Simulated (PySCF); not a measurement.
# C2H10BNSi: core binding energies at several levels of theory

How much do the core binding energies of C2H10BNSi (`CB(C)[SiH2]N`) depend on the level of theory, and what does each level cost?

Computed with PySCF 2.14.0, with density-fitted response routines of our own, on a single molecule in the gas phase. Atoms count from 0, in the outputs and in this text.

## 1. Starting geometry

15 atoms, charge 0, multiplicity 1; geometry from: GFN2-xTB. The atoms were then displaced at random by about 0.01 Å, so the start is not that level's minimum.

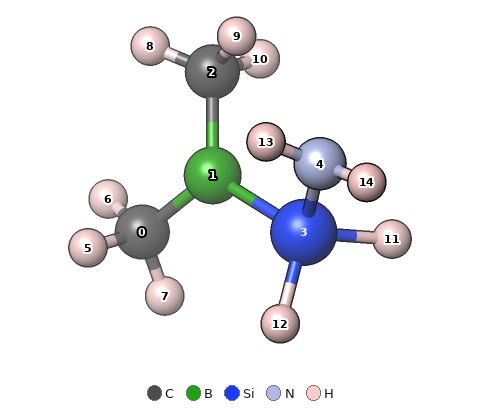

The starting geometry (carbon dark grey, boron green, silicon blue, nitrogen light blue, hydrogen pink), atoms numbered.

## 2. Optimising the geometry at PBE0-D3(BJ)/def2-SVP

The job: settings as JSON, then the geometry in Å.

```
{"job": {"xc": "PBE0", "basis": "def2-SVP", "d3": "d3bj", "grid": 1, "shake": 0.01, "kind": "geom"}, "charge": 0, "multiplicity": 1}
C     -1.657200     0.659040     0.978690
B     -0.574550    -0.065010     0.136890
C     -1.024280    -0.884380    -1.139370
Si     1.353700     0.006860     0.673820
N      2.283770     0.120420    -0.772420
H     -1.657410     1.745600     0.693710
H     -2.684830     0.337790     0.790900
H     -1.482920     0.667600     2.043490
H     -1.959590    -0.575540    -1.543500
H     -0.258850    -0.899200    -1.911400
H     -1.131440    -1.924740    -0.807660
H      1.851470    -1.221520     1.313630
H      1.633300     1.082350     1.644580
H      2.008960     0.814360    -1.446880
H      3.284540     0.118980    -0.661720
```

Command:

```bash
> OMP_NUM_THREADS=1 python probes_run.py task.json out
```

This one command runs all jobs of the session in turn.

Log:

```text
step   0  E = -450.81115131  max force = 0.025051
step   1  E = -450.81634986  max force = 0.005192
step   2  E = -450.81661951  max force = 0.001562
step   3  E = -450.81670605  max force = 0.000752
step   4  E = -450.81678576  max force = 0.001755
step   5  E = -450.81687045  max force = 0.001487
step   6  E = -450.81692538  max force = 0.000866
step   7  E = -450.81696083  max force = 0.000721
step   8  E = -450.81698792  max force = 0.001080
step   9  E = -450.81700521  max force = 0.000692
step  10  E = -450.81701200  max force = 0.000324
optimisation converged
```

Wall time 63 s (1 thread of Arm Neoverse V1, shared host); peak memory 0.52 GiB.

Relaxation path:

| step | energy from step 0 (eV) | largest force component (eV/Å) |
| --- | --- | --- |
| 0 | 0.0000 | 1.2882 |
| 1 | -0.1415 | 0.2670 |
| 2 | -0.1488 | 0.0803 |
| 3 | -0.1512 | 0.0387 |
| 4 | -0.1533 | 0.0902 |
| 5 | -0.1556 | 0.0765 |
| 6 | -0.1571 | 0.0445 |
| 7 | -0.1581 | 0.0371 |
| 8 | -0.1588 | 0.0555 |
| 9 | -0.1593 | 0.0356 |
| 10 | -0.1595 | 0.0167 |

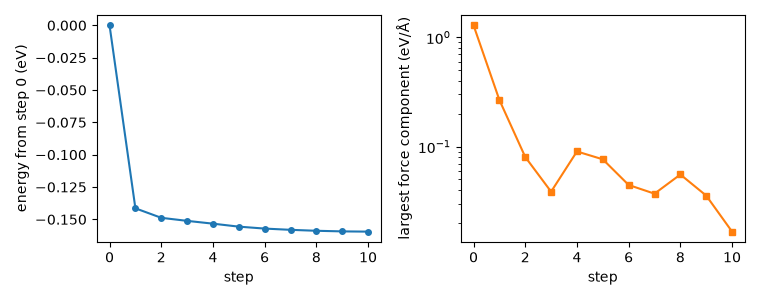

Energy and largest force along the relaxation.

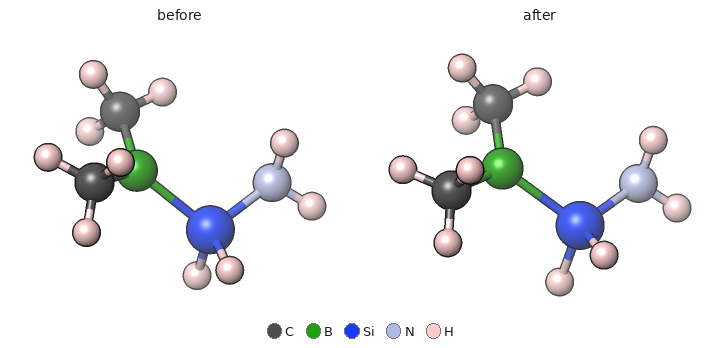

Before and after, at one scale.

Close pairs (by a distance rule), those that changed most:

| bond | before (Å) | after (Å) | change (Å) |
| --- | --- | --- | --- |
| C2–H8 | 1.065 | 1.102 | +0.037 |
| Si3–H12 | 1.476 | 1.512 | +0.036 |
| Si3–H11 | 1.472 | 1.503 | +0.031 |
| B1–Si3 | 2.003 | 2.030 | +0.027 |
| Si3–N4 | 1.723 | 1.746 | +0.023 |
| C0–H7 | 1.079 | 1.101 | +0.022 |
| B1–C2 | 1.582 | 1.564 | -0.018 |
| C0–B1 | 1.551 | 1.567 | +0.016 |

The next job starts from the end point, and lists it.

| at the end point | value |
| --- | --- |
| point group (found at 0.08 Å tolerance) | C1 |
| rotational constants (GHz, main isotopes) | 5.564, 2.303, 1.717 |
| dipole moment (D) | 1.19 |

## 3. Core-electron binding energies: SCAN, X2C

The job: settings as JSON, then the geometry in Å.

```
{"job": {"kind": "xps"}, "charge": 0, "multiplicity": 1}
C     -1.623600     0.397176     1.294307
B     -0.534231    -0.052724     0.262307
C     -0.942811    -0.662990    -1.118989
Si     1.428744     0.115287     0.751282
N      2.438422    -0.076729    -0.660698
H     -1.778085     1.473406     1.070421
H     -2.603778    -0.088918     1.162797
H     -1.323168     0.354584     2.352480
H     -1.947594    -0.380661    -1.472220
H     -0.203265    -0.556035    -1.925931
H     -0.985993    -1.752642    -0.905242
H      1.802549    -0.983271     1.706651
H      1.657307     1.390801     1.530369
H      2.233154     0.510443    -1.462791
H      3.443879    -0.137215    -0.536574
```

Level: delta-SCF UKS SCAN, pcX-2 on the ionised atom, pcseg-1 elsewhere, spin-free X2C.

Log:

```text
ground state, core basis on atom 0 (C), 155 functions
  cycle   1  E = -451.72661067  |g| = 6.78e-01
  cycle   2  E = -451.59662097  |g| = 9.71e-01
  cycle   3  E = -451.83696025  |g| = 1.13e-01
  cycle   4  E = -451.84018733  |g| = 3.86e-02
  cycle   5  E = -451.84053482  |g| = 8.99e-03
  cycle   6  E = -451.84056026  |g| = 2.73e-03
  cycle   7  E = -451.84056215  |g| = 1.02e-03
  cycle   8  E = -451.84056258  |g| = 2.42e-04
  E(ground) = -451.88089195 Eh
hole in C 1s of atom 0
  cycle   1  E = -440.61979402  |g| = 1.50e+00
  cycle   2  E = -438.18602972  |g| = 2.21e+00
  cycle   3  E = -440.79830146  |g| = 8.53e-01
  cycle   4  E = -441.15004738  |g| = 2.54e-01
  cycle   5  E = -441.17698799  |g| = 1.04e-01
  cycle   6  E = -441.18164912  |g| = 2.61e-02
  cycle   7  E = -441.18203311  |g| = 7.88e-03
  cycle   8  E = -441.18207250  |g| = 2.80e-03
  cycle   9  E = -441.18207836  |g| = 9.95e-04
  cycle  10  E = -441.18207958  |g| = 2.97e-04
  E(ion) = -441.22178496 Eh   <S^2> = 0.7665   hole on atom = 1.000   binding energy = 290.049 eV
ground state, core basis on atom 1 (B), 155 functions
  cycle   1  E = -451.83395560  |g| = 4.85e-02
  cycle   2  E = -451.83383336  |g| = 3.04e-02
  cycle   3  E = -451.83403952  |g| = 1.67e-02
  cycle   4  E = -451.83412527  |g| = 2.45e-03
  cycle   5  E = -451.83412612  |g| = 4.36e-04
  E(ground) = -451.87573280 Eh
hole in B 1s of atom 1
  cycle   1  E = -444.23126627  |g| = 1.17e+00
  cycle   2  E = -441.83097151  |g| = 2.15e+00
  cycle   3  E = -444.39536979  |g| = 7.01e-01
  cycle   4  E = -444.62137430  |g| = 2.47e-01
  cycle   5  E = -444.63103563  |g| = 1.80e-01
  cycle   6  E = -444.65334205  |g| = 5.09e-02
  cycle   7  E = -444.64198928  |g| = 1.30e-01
  cycle   8  E = -444.65517570  |g| = 2.80e-02
  cycle   9  E = -444.65598163  |g| = 4.18e-03
  cycle  10  E = -444.65598659  |g| = 5.13e-03
  cycle  11  E = -444.65600647  |g| = 2.40e-03
  cycle  12  E = -444.65601123  |g| = 5.98e-04
  cycle  13  E = -444.65601074  |g| = 1.29e-03
  cycle  14  E = -444.65601229  |g| = 4.39e-04
  E(ion) = -444.69841819 Eh   <S^2> = 0.8698   hole on atom = 1.000   binding energy = 195.305 eV
ground state, core basis on atom 3 (Si), 166 functions
  cycle   1  E = -451.93857758  |g| = 2.88e-01
  cycle   2  E = -451.93862479  |g| = 4.21e-02
  cycle   3  E = -451.93861091  |g| = 3.36e-02
  cycle   4  E = -451.93881697  |g| = 7.24e-03
  cycle   5  E = -451.93883312  |g| = 1.46e-03
  cycle   6  E = -451.93883364  |g| = 2.33e-04
  E(ground) = -451.93729490 Eh
hole in Si 1s of atom 3
  cycle   1  E = -383.03599604  |g| = 4.35e+00
  cycle   2  E = -383.21181886  |g| = 2.10e+00
  cycle   3  E = -383.79695281  |g| = 7.19e-01
  cycle   4  E = -384.04507975  |g| = 3.14e-01
  cycle   5  E = -384.08760601  |g| = 1.27e-01
  cycle   6  E = -384.09529163  |g| = 3.05e-02
  cycle   7  E = -384.09564479  |g| = 1.35e-02
  cycle   8  E = -384.09574123  |g| = 3.03e-03
  cycle   9  E = -384.09574552  |g| = 5.18e-04
  cycle  10  E = -384.09574595  |g| = 1.51e-04
  E(ion) = -384.10183795 Eh   <S^2> = 0.7522   hole on atom = 1.000   binding energy = 1845.897 eV
hole in Si 2p of atom 3
  cycle   1  E = -447.69631322  |g| = 1.23e+00
  cycle   2  E = -447.59612216  |g| = 1.08e+00
  cycle   3  E = -447.98117354  |g| = 2.71e-01
  cycle   4  E = -448.01580152  |g| = 1.22e-01
  cycle   5  E = -448.02179064  |g| = 4.68e-02
  cycle   6  E = -448.02288657  |g| = 1.14e-02
  cycle   7  E = -448.02294933  |g| = 3.51e-03
  cycle   8  E = -448.02295676  |g| = 5.10e-04
  cycle   9  E = -448.02295667  |g| = 1.75e-04
  E(ion) = -448.03283295 Eh   <S^2> = 0.7522   hole on atom = 1.003   binding energy = 106.246 eV
  2p3/2 = 106.060 eV   2p1/2 = 106.684 eV
ground state, core basis on atom 4 (N), 155 functions
  cycle   1  E = -451.85656813  |g| = 7.56e-02
  cycle   2  E = -451.85656677  |g| = 2.47e-02
  cycle   3  E = -451.85655546  |g| = 2.75e-02
  cycle   4  E = -451.85671454  |g| = 5.17e-03
  cycle   5  E = -451.85672411  |g| = 4.92e-04
  E(ground) = -451.89482381 Eh
hole in N 1s of atom 4
  cycle   1  E = -436.29715114  |g| = 1.86e+00
  cycle   2  E = -435.76514979  |g| = 1.99e+00
  cycle   3  E = -436.95689392  |g| = 3.46e-01
  cycle   4  E = -436.99231966  |g| = 9.55e-02
  cycle   5  E = -436.99676055  |g| = 4.03e-02
  cycle   6  E = -436.99768301  |g| = 7.69e-03
  cycle   7  E = -436.99771439  |g| = 2.40e-03
  cycle   8  E = -436.99771824  |g| = 1.22e-03
  cycle   9  E = -436.99771843  |g| = 5.07e-04
  cycle  10  E = -436.99772020  |g| = 1.23e-04
  E(ion) = -437.03407771 Eh   <S^2> = 0.7650   hole on atom = 1.000   binding energy = 404.381 eV
```

Run time: 39 s. Hardware: 1 thread of Arm Neoverse V1, shared host; peak memory 0.59 GiB.

The holes in one table. −ε is the ground-state orbital energy:

| hole | stands for | environment | ΔSCF (eV; 2p as the shell's mean) | −ε (eV) | ⟨S²⟩ |
| --- | --- | --- | --- | --- | --- |
| C1s on C0 | C0, C2 | methyl carbon bonded to B | 290.05 | 273.0 | 0.766 |
| B1s on B1 | B1 | boron bonded to 2 C, Si | 195.30 (doubtful) | 180.0 | 0.870 |
| Si1s on Si3 | Si3 | silicon bonded to B, N, 2 H | 1845.90 | 1792.7 | 0.752 |
| Si2p on Si3 | Si3 | silicon bonded to B, N, 2 H | 106.27 | 95.5 | 0.752 |
| N1s on N4 | N4 | nitrogen bonded to Si, 2 H | 404.38 | 385.2 | 0.765 |

Each hole run stands for the others of its class of like atoms.

Doubtful: the ion did not converge, its hole moved, or its ⟨S²⟩ is well above 0.75.

With the spin-orbit splitting: Si3 2p3/2 106.06, 2p1/2 106.68 eV. The table gives each 2p level as the mean over the whole 2p shell (two parts 2p3/2, one part 2p1/2), which differs a little from the single hole in the log.

## 4. Core-electron binding energies: B3LYP, X2C

Settings changed since step 3:

```diff
@@ -1,2 +1,2 @@
-{"job": {"kind": "xps"}, "charge": 0, "multiplicity": 1}
+{"job": {"kind": "xps", "xc": "B3LYP"}, "charge": 0, "multiplicity": 1}
 C     -1.623600     0.397176     1.294307
```

With the program's defaults for keys left out, this is: delta-SCF UKS B3LYP, pcX-2 on the ionised atom, pcseg-1 elsewhere, spin-free X2C.

Log:

```text
ground state, core basis on atom 0 (C), 155 functions
  cycle   1  E = -451.88287443  |g| = 5.86e-01
  cycle   2  E = -451.81735944  |g| = 7.82e-01
  cycle   3  E = -451.96578287  |g| = 7.93e-02
  cycle   4  E = -451.96710139  |g| = 3.24e-02
  cycle   5  E = -451.96734712  |g| = 4.07e-03
  cycle   6  E = -451.96735279  |g| = 9.19e-04
  cycle   7  E = -451.96735247  |g| = 2.03e-04
  E(ground) = -451.96763711 Eh
hole in C 1s of atom 0
  cycle   1  E = -440.74996819  |g| = 1.51e+00
  cycle   2  E = -440.35477995  |g| = 1.63e+00
  cycle   3  E = -441.27851654  |g| = 2.48e-01
  cycle   4  E = -441.30167978  |g| = 7.17e-02
  cycle   5  E = -441.30385030  |g| = 2.68e-02
  cycle   6  E = -441.30416436  |g| = 6.57e-03
  cycle   7  E = -441.30418487  |g| = 2.03e-03
  cycle   8  E = -441.30418786  |g| = 7.64e-04
  cycle   9  E = -441.30418885  |g| = 2.79e-04
  E(ion) = -441.30450465 Eh   <S^2> = 0.7593   hole on atom = 1.000   binding energy = 290.159 eV
ground state, core basis on atom 1 (B), 155 functions
  cycle   1  E = -451.96208155  |g| = 3.18e-02
  cycle   2  E = -451.96208410  |g| = 8.25e-03
  cycle   3  E = -451.96208817  |g| = 7.25e-03
  cycle   4  E = -451.96210432  |g| = 6.42e-04
  cycle   5  E = -451.96210435  |g| = 1.72e-04
  E(ground) = -451.96225698 Eh
hole in B 1s of atom 1
  cycle   1  E = -444.34639600  |g| = 1.17e+00
  cycle   2  E = -442.11223584  |g| = 2.08e+00
  cycle   3  E = -444.53017501  |g| = 6.90e-01
  cycle   4  E = -444.74395919  |g| = 2.29e-01
  cycle   5  E = -444.76894553  |g| = 9.68e-02
  cycle   6  E = -444.77362663  |g| = 1.19e-02
  cycle   7  E = -444.77371208  |g| = 3.39e-03
  cycle   8  E = -444.77372092  |g| = 1.61e-03
  cycle   9  E = -444.77372253  |g| = 5.94e-04
  cycle  10  E = -444.77372277  |g| = 2.66e-04
  E(ion) = -444.77390317 Eh   <S^2> = 0.7629   hole on atom = 1.000   binding energy = 195.605 eV
ground state, core basis on atom 3 (Si), 166 functions
  cycle   1  E = -452.03752586  |g| = 1.65e-01
  cycle   2  E = -452.03763835  |g| = 3.58e-02
  cycle   3  E = -452.03770849  |g| = 1.83e-02
  cycle   4  E = -452.03775559  |g| = 2.34e-03
  cycle   5  E = -452.03775675  |g| = 5.74e-04
  cycle   6  E = -452.03775626  |g| = 9.64e-05
  E(ground) = -452.03796915 Eh
hole in Si 1s of atom 3
  cycle   1  E = -383.17241599  |g| = 4.39e+00
  cycle   2  E = -383.52726042  |g| = 2.00e+00
  cycle   3  E = -384.07305819  |g| = 5.91e-01
  cycle   4  E = -384.21581422  |g| = 2.67e-01
  cycle   5  E = -384.24685623  |g| = 9.07e-02
  cycle   6  E = -384.25075733  |g| = 1.26e-02
  cycle   7  E = -384.25081934  |g| = 5.60e-03
  cycle   8  E = -384.25083577  |g| = 5.89e-04
  cycle   9  E = -384.25083536  |g| = 1.49e-04
  E(ion) = -384.25103796 Eh   <S^2> = 0.7517   hole on atom = 1.000   binding energy = 1844.576 eV
hole in Si 2p of atom 3
  cycle   1  E = -447.80237232  |g| = 1.23e+00
  cycle   2  E = -447.81370839  |g| = 9.86e-01
  cycle   3  E = -448.11269980  |g| = 1.92e-01
  cycle   4  E = -448.12837818  |g| = 9.61e-02
  cycle   5  E = -448.13210645  |g| = 2.99e-02
  cycle   6  E = -448.13254640  |g| = 5.86e-03
  cycle   7  E = -448.13256448  |g| = 8.02e-04
  cycle   8  E = -448.13256391  |g| = 2.83e-04
  E(ion) = -448.13276085 Eh   <S^2> = 0.7524   hole on atom = 1.002   binding energy = 106.266 eV
  2p3/2 = 106.083 eV   2p1/2 = 106.703 eV
ground state, core basis on atom 4 (N), 155 functions
  cycle   1  E = -451.98192992  |g| = 5.40e-02
  cycle   2  E = -451.98190873  |g| = 2.15e-02
  cycle   3  E = -451.98191029  |g| = 2.23e-02
  cycle   4  E = -451.98201363  |g| = 2.41e-03
  cycle   5  E = -451.98201396  |g| = 1.70e-04
  E(ground) = -451.98204835 Eh
hole in N 1s of atom 4
  cycle   1  E = -436.43196712  |g| = 1.87e+00
  cycle   2  E = -436.01253960  |g| = 1.95e+00
  cycle   3  E = -437.09858652  |g| = 2.77e-01
  cycle   4  E = -437.12268864  |g| = 5.59e-02
  cycle   5  E = -437.12404334  |g| = 2.23e-02
  cycle   6  E = -437.12431922  |g| = 3.39e-03
  cycle   7  E = -437.12432534  |g| = 1.24e-03
  cycle   8  E = -437.12432639  |g| = 5.82e-04
  cycle   9  E = -437.12432678  |g| = 1.80e-04
  E(ion) = -437.12425704 Eh   <S^2> = 0.7585   hole on atom = 1.000   binding energy = 404.301 eV
```

It took 41 s on 1 thread of Arm Neoverse V1, shared host; peak memory 0.65 GiB.

The holes in one table. −ε is the ground-state orbital energy:

| hole | stands for | environment | ΔSCF (eV; 2p as the shell's mean) | −ε (eV) | ⟨S²⟩ |
| --- | --- | --- | --- | --- | --- |
| C1s on C0 | C0, C2 | methyl carbon bonded to B | 290.16 | 276.3 | 0.759 |
| B1s on B1 | B1 | boron bonded to 2 C, Si | 195.61 | 183.5 | 0.763 |
| Si1s on Si3 | Si3 | silicon bonded to B, N, 2 H | 1844.58 | 1802.3 | 0.752 |
| Si2p on Si3 | Si3 | silicon bonded to B, N, 2 H | 106.29 | 98.2 | 0.752 |
| N1s on N4 | N4 | nitrogen bonded to Si, 2 H | 404.30 | 389.0 | 0.759 |

Each hole run stands for the others of its class of like atoms.

With the spin-orbit splitting: Si3 2p3/2 106.08, 2p1/2 106.70 eV. The table gives each 2p level as the mean over the whole 2p shell (two parts 2p3/2, one part 2p1/2), which differs a little from the single hole in the log.

## 5. Core-electron binding energies: PBE0, X2C

Settings changed since step 4:

```diff
@@ -1,2 +1,2 @@
-{"job": {"kind": "xps", "xc": "B3LYP"}, "charge": 0, "multiplicity": 1}
+{"job": {"kind": "xps", "xc": "PBE0"}, "charge": 0, "multiplicity": 1}
 C     -1.623600     0.397176     1.294307
```

With the program's defaults for keys left out, this is: delta-SCF UKS PBE0, pcX-2 on the ionised atom, pcseg-1 elsewhere, spin-free X2C.

Log:

```text
ground state, core basis on atom 0 (C), 155 functions
  cycle   1  E = -451.53992081  |g| = 5.11e-01
  cycle   2  E = -451.51103797  |g| = 6.21e-01
  cycle   3  E = -451.60384581  |g| = 6.07e-02
  cycle   4  E = -451.60458825  |g| = 2.67e-02
  cycle   5  E = -451.60475513  |g| = 3.23e-03
  cycle   6  E = -451.60476020  |g| = 7.06e-04
  cycle   7  E = -451.60475956  |g| = 1.43e-04
  E(ground) = -451.60508856 Eh
hole in C 1s of atom 0
  cycle   1  E = -440.40810759  |g| = 1.51e+00
  cycle   2  E = -440.14087919  |g| = 1.51e+00
  cycle   3  E = -440.93907236  |g| = 2.34e-01
  cycle   4  E = -440.96027758  |g| = 5.79e-02
  cycle   5  E = -440.96172642  |g| = 2.13e-02
  cycle   6  E = -440.96193075  |g| = 5.40e-03
  cycle   7  E = -440.96194629  |g| = 2.04e-03
  cycle   8  E = -440.96195108  |g| = 7.58e-04
  cycle   9  E = -440.96195166  |g| = 2.57e-04
  E(ion) = -440.96229131 Eh   <S^2> = 0.7622   hole on atom = 1.000   binding energy = 289.605 eV
ground state, core basis on atom 1 (B), 155 functions
  cycle   1  E = -451.59984529  |g| = 4.51e-02
  cycle   2  E = -451.59984885  |g| = 9.75e-03
  cycle   3  E = -451.59985515  |g| = 8.83e-03
  cycle   4  E = -451.59987630  |g| = 4.85e-04
  cycle   5  E = -451.59987660  |g| = 7.96e-05
  E(ground) = -451.60007571 Eh
hole in B 1s of atom 1
  cycle   1  E = -444.00684287  |g| = 1.17e+00
  cycle   2  E = -441.93466076  |g| = 1.99e+00
  cycle   3  E = -444.19286282  |g| = 6.79e-01
  cycle   4  E = -444.40508456  |g| = 2.11e-01
  cycle   5  E = -444.42793470  |g| = 9.05e-02
  cycle   6  E = -444.43198129  |g| = 1.10e-02
  cycle   7  E = -444.43205691  |g| = 3.43e-03
  cycle   8  E = -444.43206800  |g| = 1.76e-03
  cycle   9  E = -444.43207258  |g| = 8.03e-04
  cycle  10  E = -444.43207481  |g| = 3.57e-04
  E(ion) = -444.43228230 Eh   <S^2> = 0.7704   hole on atom = 1.000   binding energy = 195.046 eV
ground state, core basis on atom 3 (Si), 166 functions
  cycle   1  E = -451.67464582  |g| = 2.08e-01
  cycle   2  E = -451.67473119  |g| = 2.60e-02
  cycle   3  E = -451.67476212  |g| = 1.64e-02
  cycle   4  E = -451.67480403  |g| = 2.42e-03
  cycle   5  E = -451.67480641  |g| = 4.43e-04
  E(ground) = -451.67504252 Eh
hole in Si 1s of atom 3
  cycle   1  E = -382.84074228  |g| = 4.38e+00
  cycle   2  E = -383.30828027  |g| = 1.87e+00
  cycle   3  E = -383.78567572  |g| = 5.15e-01
  cycle   4  E = -383.89464582  |g| = 2.22e-01
  cycle   5  E = -383.91670386  |g| = 6.95e-02
  cycle   6  E = -383.91898811  |g| = 9.38e-03
  cycle   7  E = -383.91902341  |g| = 3.88e-03
  cycle   8  E = -383.91903153  |g| = 4.68e-04
  E(ion) = -383.91926650 Eh   <S^2> = 0.7518   hole on atom = 1.000   binding energy = 1843.729 eV
hole in Si 2p of atom 3
  cycle   1  E = -447.45257411  |g| = 1.22e+00
  cycle   2  E = -447.51399227  |g| = 9.08e-01
  cycle   3  E = -447.76624160  |g| = 1.71e-01
  cycle   4  E = -447.77898118  |g| = 8.04e-02
  cycle   5  E = -447.78161710  |g| = 2.49e-02
  cycle   6  E = -447.78192095  |g| = 4.48e-03
  cycle   7  E = -447.78193119  |g| = 8.23e-04
  cycle   8  E = -447.78193170  |g| = 2.84e-04
  E(ion) = -447.78215917 Eh   <S^2> = 0.7529   hole on atom = 1.002   binding energy = 105.931 eV
  2p3/2 = 105.748 eV   2p1/2 = 106.365 eV
ground state, core basis on atom 4 (N), 155 functions
  cycle   1  E = -451.61960644  |g| = 7.26e-02
  cycle   2  E = -451.61960338  |g| = 1.65e-02
  cycle   3  E = -451.61957119  |g| = 2.08e-02
  cycle   4  E = -451.61966284  |g| = 1.38e-03
  cycle   5  E = -451.61966324  |g| = 1.08e-04
  E(ground) = -451.61973802 Eh
hole in N 1s of atom 4
  cycle   1  E = -436.08524228  |g| = 1.87e+00
  cycle   2  E = -435.79326500  |g| = 1.83e+00
  cycle   3  E = -436.75705126  |g| = 2.59e-01
  cycle   4  E = -436.77856474  |g| = 4.83e-02
  cycle   5  E = -436.77958699  |g| = 1.83e-02
  cycle   6  E = -436.77977267  |g| = 3.09e-03
  cycle   7  E = -436.77977924  |g| = 1.19e-03
  cycle   8  E = -436.77977989  |g| = 5.84e-04
  cycle   9  E = -436.77977955  |g| = 1.66e-04
  E(ion) = -436.77977291 Eh   <S^2> = 0.7605   hole on atom = 1.000   binding energy = 403.816 eV
```

Run time: 40 s. Hardware: 1 thread of Arm Neoverse V1, shared host; peak memory 0.65 GiB.

The holes in one table. −ε is the ground-state orbital energy:

| hole | stands for | environment | ΔSCF (eV; 2p as the shell's mean) | −ε (eV) | ⟨S²⟩ |
| --- | --- | --- | --- | --- | --- |
| C1s on C0 | C0, C2 | methyl carbon bonded to B | 289.61 | 277.7 | 0.762 |
| B1s on B1 | B1 | boron bonded to 2 C, Si | 195.05 | 184.5 | 0.770 |
| Si1s on Si3 | Si3 | silicon bonded to B, N, 2 H | 1843.73 | 1806.0 | 0.752 |
| Si2p on Si3 | Si3 | silicon bonded to B, N, 2 H | 105.95 | 98.9 | 0.753 |
| N1s on N4 | N4 | nitrogen bonded to Si, 2 H | 403.82 | 390.8 | 0.760 |

Each hole run stands for the others of its class of like atoms.

With the spin-orbit splitting: Si3 2p3/2 105.75, 2p1/2 106.36 eV. The table gives each 2p level as the mean over the whole 2p shell (two parts 2p3/2, one part 2p1/2), which differs a little from the single hole in the log.

[end of part 1 of 3]
